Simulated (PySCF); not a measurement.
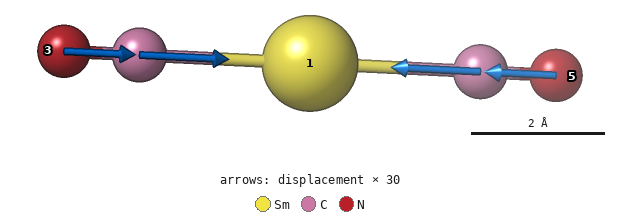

A relaxation of SmC$_{2}$N$_{2}$. The starting structure is drawn; blue arrows show the displacements, magnified 30 times. The two geometries are superimposed by the best rigid fit.

A ball-and-stick model, seen at a tilt.

Method: RKS TPSS, Sm lcecp-0-SVP with ECP52, C def2-SVP, N def2-SVP; non-relativistic Hamiltonian with scalar-relativistic core potentials; density fitting (PySCF 2.14.0).

Input file:
```
mol = gto.M(atom='''
Sm     0.00000     0.00000    -0.00000
C      0.00000     0.00000     2.63860
N      0.00000     0.00000     3.80860
C      0.00000     0.00000    -2.63860
N      0.00000     0.00000    -3.80860''',
    basis={'Sm': 'lcecp-0-SVP', 'C': 'def2-SVP', 'N': 'def2-SVP'},
    ecp={'Sm': 'lcecp-0-SVP'},
    charge=0, spin=0)
mf = dft.RKS(mol, xc='TPSS')
mf.grids.atom_grid = (50, 194)  # f atoms: at least (60, 302), unpruned
mf = mf.density_fit()  # Sm AutoAux, C def2-universal-JKFIT, N def2-universal-JKFIT
mf.conv_tol = 1e-08; mf.max_cycle = 55
mf.kernel(dm0)
# quasi-Newton relaxation in Cartesian coordinates to a largest gradient under 0.00045 Eh/bohr, steps kept in the point group
```

Run as
```bash
OMP_NUM_THREADS=2 python run.py
```

Q: Describe the change and its energy.

A: The largest moves after the best rigid fit, 0.047 Å, are those of C2 and C4. Largest moves by element: C 0.047 Å, N 0.037 Å. Sm stays in place. Near-neighbour distances that change, for instance: Sm1–C2 2.639 → 2.592 Å, C2–N3 1.170 → 1.179 Å. The energy falls by 0.025 eV in 5 geometry steps. Largest force component: 1.4 eV/Å at the start, 0.00049 eV/Å at the end. Cost: 32 s on 2 threads of Arm Neoverse V1, with other jobs on the host, peak memory 0.61 GiB.
